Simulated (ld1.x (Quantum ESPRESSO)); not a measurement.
# Pseudopotential generation for osmium: TM, PBE, part 2 of 2

Task: generate the file, and judge it by its errors in other configurations, its logarithmic derivatives, its ghosts and its cutoff.

ld1.x (Quantum ESPRESSO) 7.5; PBE, scalar-relativistic. Earlier steps stand in the parts before.

## 3. Testing the new file in other configurations

Os.test.in

```
 &input
   title='Os', zed=76., rel=1, dft='PBE', iswitch=2,
   config='[Xe] 4f14 5d7 6s1 6p0'
 /
 &test
   file_pseudo='Os.UPF', nconf=8,
   configts(1)='5d7 6s1 6p0',
   configts(2)='5d6 6s2 6p0',
   configts(3)='5d6 6s1 6p0',
   configts(4)='5d6 6s0 6p0',
   configts(5)='5d5 6s2 6p0',
   configts(6)='5d6 6s1 6p1',
   configts(7)='5d6.5 6s1.5 6p0',
   configts(8)='5d7 6s0 6p0'
 /
```

Command:

```bash
$ ld1.x < Os.test.in > Os.test.out
```

Os.test.out, the pseudopotential blocks, each with the warnings that came before it:

```text
     ---------------------- Testing the pseudopotential ----------------------

     Os
     scalar relativistic calculation

     atomic number is 76.00   valence charge is  8.00
     dft =PBE   lsd =0 sic =0 latt =0  beta=0.20 tr2=1.0E-14
     mesh =1275 r(mesh) =  98.91557 xmin = -7.00 dx = 0.01250

     n l     nl             e AE (Ry)        e PS (Ry)    De AE-PS (Ry)
     3 2     5D   1( 7.00)       -0.34575       -0.34575        0.00000
     1 0     6S   1( 1.00)       -0.39912       -0.39912        0.00000
     2 1     6P   1( 0.00)       -0.07264       -0.07264       -0.00000

     eps = 8.3E-16  iter = 12

     Etot =  -34507.692899 Ry,  -17253.846450 Ha, -469501.079967 eV
     Etotps =   -40.557422 Ry,     -20.278711 Ha,    -551.811843 eV

     Ekin =      25.730739 Ry,      12.865370 Ha,     350.084541 eV
     Encl =     -77.037207 Ry,     -38.518604 Ha,   -1048.144601 eV
     Ehrt =      28.636607 Ry,      14.318304 Ha,     389.620890 eV
     Ecxc =     -18.358707 Ry,      -9.179353 Ha,    -249.782928 eV
     (Ecc =     -10.096956 Ry,      -5.048478 Ha,    -137.376089 eV)
     Epseu=       0.471145 Ry,       0.235573 Ha,       6.410255 eV

     ---------------------- End of pseudopotential test ----------------------

     Warning: n=2, l=1 expected 0 nodes, found 1
     ---------------------- Testing the pseudopotential ----------------------

     Os
     scalar relativistic calculation

     atomic number is 76.00   valence charge is  8.00
     dft =PBE   lsd =0 sic =0 latt =0  beta=0.20 tr2=1.0E-14
     mesh =1275 r(mesh) =  98.91557 xmin = -7.00 dx = 0.01250

     n l     nl             e AE (Ry)        e PS (Ry)    De AE-PS (Ry)
     3 2     5D   1( 6.00)       -0.45972       -0.46497        0.00524  !
     1 0     6S   1( 2.00)       -0.45176       -0.44980       -0.00196
     2 1     6P   1( 0.00)       -0.09329       -0.09329        0.00000

     eps = 3.5E-15  iter = 14

     Etot =  -34507.716204 Ry,  -17253.858102 Ha, -469501.397053 eV
     Etotps =   -40.577757 Ry,     -20.288878 Ha,    -552.088505 eV
     dEtot_ae =      -0.023305 Ry
     dEtot_ps =      -0.020334 Ry,   Delta E=      -0.002971 Ry

     Ekin =      23.823187 Ry,      11.911593 Ha,     324.130969 eV
     Encl =     -75.127304 Ry,     -37.563652 Ha,   -1022.159043 eV
     Ehrt =      27.774354 Ry,      13.887177 Ha,     377.889337 eV
     Ecxc =     -18.080488 Ry,      -9.040244 Ha,    -245.997573 eV
     (Ecc =     -10.096956 Ry,      -5.048478 Ha,    -137.376089 eV)
     Epseu=       1.032495 Ry,       0.516247 Ha,      14.047805 eV

     ---------------------- End of pseudopotential test ----------------------

     ---------------------- Testing the pseudopotential ----------------------

     Os
     scalar relativistic calculation

     atomic number is 76.00   valence charge is  8.00
     dft =PBE   lsd =0 sic =0 latt =0  beta=0.20 tr2=1.0E-14
     mesh =1275 r(mesh) =  98.91557 xmin = -7.00 dx = 0.01250

     n l     nl             e AE (Ry)        e PS (Ry)    De AE-PS (Ry)
     3 2     5D   1( 6.00)       -1.03916       -1.04409        0.00494
     1 0     6S   1( 1.00)       -0.96585       -0.96536       -0.00049
     2 1     6P   1( 0.00)       -0.52175       -0.52175        0.00000

     eps = 7.1E-16  iter = 14

     Etot =  -34507.012330 Ry,  -17253.506165 Ha, -469491.820349 eV
     Etotps =   -39.874964 Ry,     -19.937482 Ha,    -542.526527 eV
     dEtot_ae =       0.680569 Ry
     dEtot_ps =       0.682458 Ry,   Delta E=      -0.001889 Ry

     Ekin =      24.390196 Ry,      12.195098 Ha,     331.845525 eV
     Encl =     -70.585558 Ry,     -35.292779 Ha,    -960.365435 eV
     Ehrt =      23.387560 Ry,      11.693780 Ha,     318.203960 eV
     Ecxc =     -17.682174 Ry,      -8.841087 Ha,    -240.578233 eV
     (Ecc =     -10.096956 Ry,      -5.048478 Ha,    -137.376089 eV)
     Epseu=       0.615011 Ry,       0.307506 Ha,       8.367656 eV

     ---------------------- End of pseudopotential test ----------------------

     ---------------------- Testing the pseudopotential ----------------------

     Os
     scalar relativistic calculation

     atomic number is 76.00   valence charge is  8.00
     dft =PBE   lsd =0 sic =0 latt =0  beta=0.20 tr2=1.0E-14
     mesh =1275 r(mesh) =  98.91557 xmin = -7.00 dx = 0.01250

     n l     nl             e AE (Ry)        e PS (Ry)    De AE-PS (Ry)
     3 2     5D   1( 6.00)       -1.68483       -1.69081        0.00598  !
     1 0     6S   1( 0.00)       -1.52855       -1.53130        0.00275
     2 1     6P   1( 0.00)       -1.01023       -1.01023        0.00000

     eps = 1.6E-15  iter = 10

     Etot =  -34505.769134 Ry,  -17252.884567 Ha, -469474.905810 eV
     Etotps =   -38.630398 Ry,     -19.315199 Ha,    -525.593334 eV
     dEtot_ae =       1.923765 Ry
     dEtot_ps =       1.927025 Ry,   Delta E=      -0.003260 Ry

     Ekin =      24.948052 Ry,      12.474026 Ha,     339.435534 eV
     Encl =     -65.419721 Ry,     -32.709861 Ha,    -890.080654 eV
     Ehrt =      19.084395 Ry,       9.542198 Ha,     259.656426 eV
     Ecxc =     -17.243123 Ry,      -8.621561 Ha,    -234.604640 eV
     (Ecc =     -10.096956 Ry,      -5.048478 Ha,    -137.376089 eV)

     ---------------------- End of pseudopotential test ----------------------

     ---------------------- Testing the pseudopotential ----------------------

     Os
     scalar relativistic calculation

     atomic number is 76.00   valence charge is  8.00
     dft =PBE   lsd =0 sic =0 latt =0  beta=0.20 tr2=1.0E-14
     mesh =1275 r(mesh) =  98.91557 xmin = -7.00 dx = 0.01250

     n l     nl             e AE (Ry)        e PS (Ry)    De AE-PS (Ry)
     3 2     5D   1( 5.00)       -1.19014       -1.20595        0.01581  !
     1 0     6S   1( 2.00)       -1.04202       -1.03996       -0.00206
     2 1     6P   1( 0.00)       -0.56681       -0.56681        0.00000

     eps = 7.7E-15  iter = 24

     Etot =  -34506.901985 Ry,  -17253.450992 Ha, -469490.319032 eV
     Etotps =   -39.753614 Ry,     -19.876807 Ha,    -540.875466 eV
     dEtot_ae =       0.790914 Ry
     dEtot_ps =       0.803809 Ry,   Delta E=      -0.012895 Ry

     Ekin =      21.926953 Ry,      10.963476 Ha,     298.331392 eV
     Encl =     -68.076330 Ry,     -34.038165 Ha,    -926.225654 eV
     Ehrt =      22.372671 Ry,      11.186335 Ha,     304.395690 eV
     Ecxc =     -17.312568 Ry,      -8.656284 Ha,    -235.549493 eV
     (Ecc =     -10.096956 Ry,      -5.048478 Ha,    -137.376089 eV)
     Epseu=       1.335661 Ry,       0.667831 Ha,      18.172599 eV

     ---------------------- End of pseudopotential test ----------------------

     BEWARE! Errors in PS-KS equations
     ---------------------- Testing the pseudopotential ----------------------

     Os
     scalar relativistic calculation

     atomic number is 76.00   valence charge is  8.00
     dft =PBE   lsd =0 sic =0 latt =0  beta=0.20 tr2=1.0E-14
     mesh =1275 r(mesh) =  98.91557 xmin = -7.00 dx = 0.01250

     n l     nl             e AE (Ry)        e PS (Ry)    De AE-PS (Ry)
     3 2     5D   1( 6.00)       -0.58188       -1.04409        0.46221  !
     1 0     6S   1( 1.00)       -0.54099       -0.96536        0.42437  !
     2 1     6P   1( 1.00)       -0.15568       -0.15568        0.00000

     eps = 1.6E-15  iter = 23

     Etot =  -34507.344500 Ry,  -17253.672250 Ha, -469496.339761 eV
     Etotps =   -40.030645 Ry,     -20.015323 Ha,    -544.644677 eV
     dEtot_ae =       0.348399 Ry
     dEtot_ps =       0.526777 Ry,   Delta E=      -0.178378 Ry

     Ekin =      24.234515 Ry,      12.117258 Ha,     329.727376 eV
     Encl =     -70.585558 Ry,     -35.292779 Ha,    -960.365436 eV
     Ehrt =      23.387560 Ry,      11.693780 Ha,     318.203960 eV
     Ecxc =     -17.682174 Ry,      -8.841087 Ha,    -240.578233 eV
     (Ecc =     -10.096956 Ry,      -5.048478 Ha,    -137.376089 eV)
     Epseu=       0.615011 Ry,       0.307506 Ha,       8.367656 eV

     ---------------------- End of pseudopotential test ----------------------

     ---------------------- Testing the pseudopotential ----------------------

     Os
     scalar relativistic calculation

     atomic number is 76.00   valence charge is  8.00
     dft =PBE   lsd =0 sic =0 latt =0  beta=0.20 tr2=1.0E-14
     mesh =1275 r(mesh) =  98.91557 xmin = -7.00 dx = 0.01250

     n l     nl             e AE (Ry)        e PS (Ry)    De AE-PS (Ry)
     3 2     5D   1( 6.50)       -0.40058       -0.40259        0.00201
     1 0     6S   1( 1.50)       -0.42465       -0.42355       -0.00109
     2 1     6P   1( 0.00)       -0.08252       -0.08252        0.00000

     eps = 5.1E-15  iter = 13

     Etot =  -34507.712221 Ry,  -17253.856110 Ha, -469501.342849 eV
     Etotps =   -40.576160 Ry,     -20.288080 Ha,    -552.066782 eV
     dEtot_ae =      -0.019321 Ry
     dEtot_ps =      -0.018738 Ry,   Delta E=      -0.000584 Ry

     Ekin =      24.820864 Ry,      12.410432 Ha,     337.705058 eV
     Encl =     -76.126890 Ry,     -38.063445 Ha,   -1035.759106 eV
     Ehrt =      28.215574 Ry,      14.107787 Ha,     383.892435 eV
     Ecxc =     -18.224811 Ry,      -9.112405 Ha,    -247.961184 eV
     (Ecc =     -10.096956 Ry,      -5.048478 Ha,    -137.376089 eV)
     Epseu=       0.739103 Ry,       0.369552 Ha,      10.056015 eV

     ---------------------- End of pseudopotential test ----------------------

     ---------------------- Testing the pseudopotential ----------------------

     Os
     scalar relativistic calculation

     atomic number is 76.00   valence charge is  8.00
     dft =PBE   lsd =0 sic =0 latt =0  beta=0.20 tr2=1.0E-14
     mesh =1275 r(mesh) =  98.91557 xmin = -7.00 dx = 0.01250

     n l     nl             e AE (Ry)        e PS (Ry)    De AE-PS (Ry)
     3 2     5D   1( 7.00)       -0.89997       -0.89926       -0.00071
     1 0     6S   1( 0.00)       -0.89341       -0.89544        0.00203
     2 1     6P   1( 0.00)       -0.47819       -0.60558        0.12739  !

     eps = 1.0E-15  iter = 10

     Etot =  -34507.051868 Ry,  -17253.525934 Ha, -469492.358302 eV
     Etotps =   -39.915217 Ry,     -19.957608 Ha,    -543.074193 eV
     dEtot_ae =       0.641031 Ry
     dEtot_ps =       0.642205 Ry,   Delta E=      -0.001175 Ry

     Ekin =      26.516233 Ry,      13.258117 Ha,     360.771735 eV
     Encl =     -72.795962 Ry,     -36.397981 Ha,    -990.439526 eV
     Ehrt =      24.387357 Ry,      12.193678 Ha,     331.806894 eV
     Ecxc =     -18.022845 Ry,      -9.011422 Ha,    -245.213296 eV
     (Ecc =     -10.096956 Ry,      -5.048478 Ha,    -137.376089 eV)

     ---------------------- End of pseudopotential test ----------------------
```

1 test gave no usable energy difference (5d6 6s1 6p1).

Excitation and ionisation energies from 5d7 6s1 6p0, with the error of the potential. A star marks tests that logged a warning.

| valence configuration | charge | ΔE all-electron (eV) | error AE − PS (meV) |
| --- | --- | --- | --- |
| 5d6 6s2 6p0 * | 0 | -0.317 | -40 |
| 5d6 6s1 6p0 | +1 | 9.260 | -26 |
| 5d6 6s0 6p0 | +2 | 26.174 | -44 |
| 5d5 6s2 6p0 | +1 | 10.761 | -175 |
| 5d6.5 6s1.5 6p0 | 0 | -0.263 | -7.9 |
| 5d7 6s0 6p0 | +1 | 8.722 | -16 |

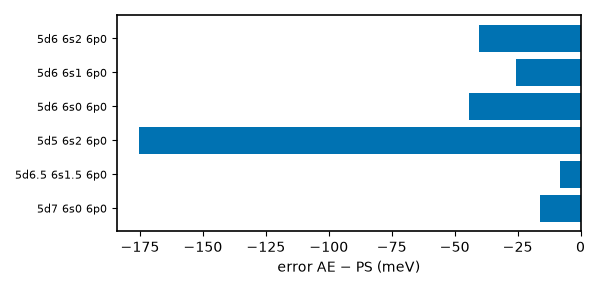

Error of the potential in each test configuration.

## 4. Does it scatter like the atom?

Taken from the files of the generation run. The phase is arctan(r·u′/u) with u = r·R, unwrapped, with energies in Ry. A pole is an energy at which the radial function vanishes at the test radius. The pseudo phase is shifted by a multiple of π to meet the all-electron one at the reference energy. Levels narrower than the energy grid can be missing from the poles. The last column is the largest difference on the grid between −1 and +1 Ry.

| channel | radius (bohr) | reference (Ry) | poles AE | poles PS | window around the reference with phases within 0.05 rad (Ry) | largest difference near zero (rad) |
| --- | --- | --- | --- | --- | --- | --- |
| s | 3.08 | -0.40 | 0.77 | 0.76 | below 2.4 | 0.003 |
| p | 3.08 | -0.07 | 2.01 | -0.25, 2.10 | -0.2 to 4.2 | 3.128 |
| d | 3.08 | -0.35 | -0.11, 4.23 | -0.11, 4.31 | below 1.5 | 0.008 |

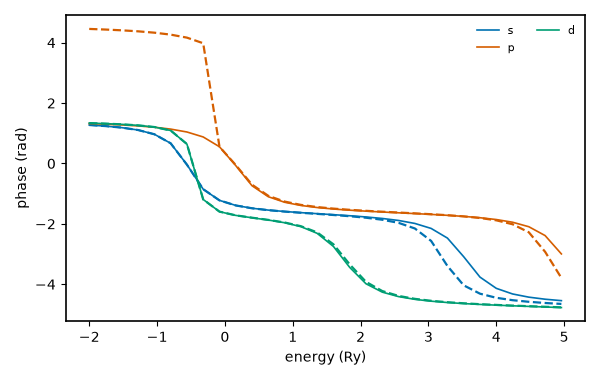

Phases by channel: all-electron solid, pseudo dashed.

## 5. Plane-wave convergence, by spherical Bessel functions

A separate test, outside the generator: the pseudo-atom's Hamiltonian at the reference potential is diagonalised in spherical Bessel functions j_l(qr) that vanish at 20 bohr, with q² up to the cutoff.

All-electron valence levels (Ry): 6s -0.3991, 6p -0.0726, 5d -0.3458. The lowest levels of each channel (Ry) by cutoff; the last column sums, over occupied levels, occupation times the distance from the level at 400 Ry. A positive value at high cutoff is not a bound level.

```csv
cutoff (Ry),s #1,s #2,p #1,p #2,d #1,f #1,Σ f·Δε (mRy)
8,-1.1648,-0.3913,-0.0725,0.0544,-0.0009,0.1115,2421.5
10,-1.9071,-0.3942,-0.0726,0.0544,-0.0678,0.1115,1950.4
12,-2.4750,-0.3964,-0.0726,0.0544,-0.1467,0.1115,1396.1
18,-3.1217,-0.3989,-0.0828,-0.0725,-0.2947,0.1115,357.6
21,-3.1862,-0.3990,-0.1757,-0.0726,-0.3223,0.1115,164.2
25,-3.2073,-0.3990,-0.2344,-0.0726,-0.3366,0.1115,64.0
30,-3.2117,-0.3991,-0.2502,-0.0726,-0.3443,0.1115,10.4
35,-3.2120,-0.3991,-0.2529,-0.0726,-0.3456,0.1115,1.1
40,-3.2127,-0.3991,-0.2531,-0.0726,-0.3457,0.1115,0.5
45,-3.2131,-0.3991,-0.2531,-0.0726,-0.3457,0.1115,0.5
50,-3.2133,-0.3991,-0.2533,-0.0726,-0.3457,0.1115,0.3
400,-3.2134,-0.3991,-0.2537,-0.0726,-0.3458,0.1115,0.0
```

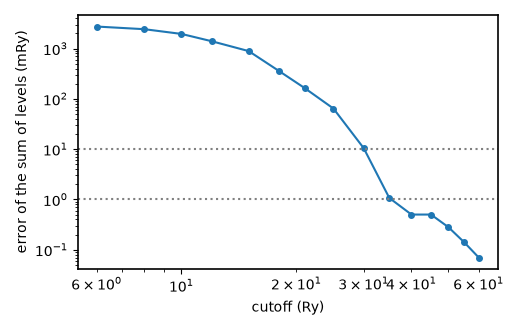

Occupation-weighted error of the valence levels against the cutoff; the dotted lines mark 10 and 1 mRy.

The sum stays within 10 mRy from 35 Ry and within 1 mRy from 40 Ry. The sum leaves out empty levels, which can need more. Ghost test: ghost states, bound below the all-electron valence or empty levels of the same l: s at -43.7 eV, p at -3.5 eV.

## 6. What came out

The summary covers parts 1 to 2.

| quantity | value |
| --- | --- |
| cutoffs for 10 and 1 mRy, occupied levels | 35 Ry and 40 Ry |
| bound ghosts | s at -43.72 eV, p at -3.45 eV |
| largest test error (AE − PS) | -175 meV, for 5d5 6s2 6p0 (1 test unsolved) |
| largest phase difference near zero energy, channels read | 3.128 rad |

What this shows: A bound ghost (s, p) makes it unfit for use: electrons can fall into a state that the atom doesn't have. The worst unpolarised test, 5d5 6s2 6p0, is off by 175 meV on 10.8 eV; by total energies transferability rates as poor. Of the tests 1 gave no usable energy difference, which is a warning in itself. By its cutoff, 35 Ry for the looser tolerance, it is soft on the atom at that tolerance. The slowest occupied level is 5d: taken alone it needs 35 Ry to come within 1 mRy, against 18 Ry for 6s. Of the channels read, p scatters worst near zero energy, by up to 3.13 rad. A step near π is an extra or missing state, not a misfit of shape. The pseudo curves have a pole with no partner nearby in the atom's: p at -0.25 Ry. All of this concerns the isolated atom, not yet a solid.

Run time: the calculation behind this took 2 s of wall time on one thread of Arm Neoverse V1. The machine was shared with other jobs, which can slow a run.
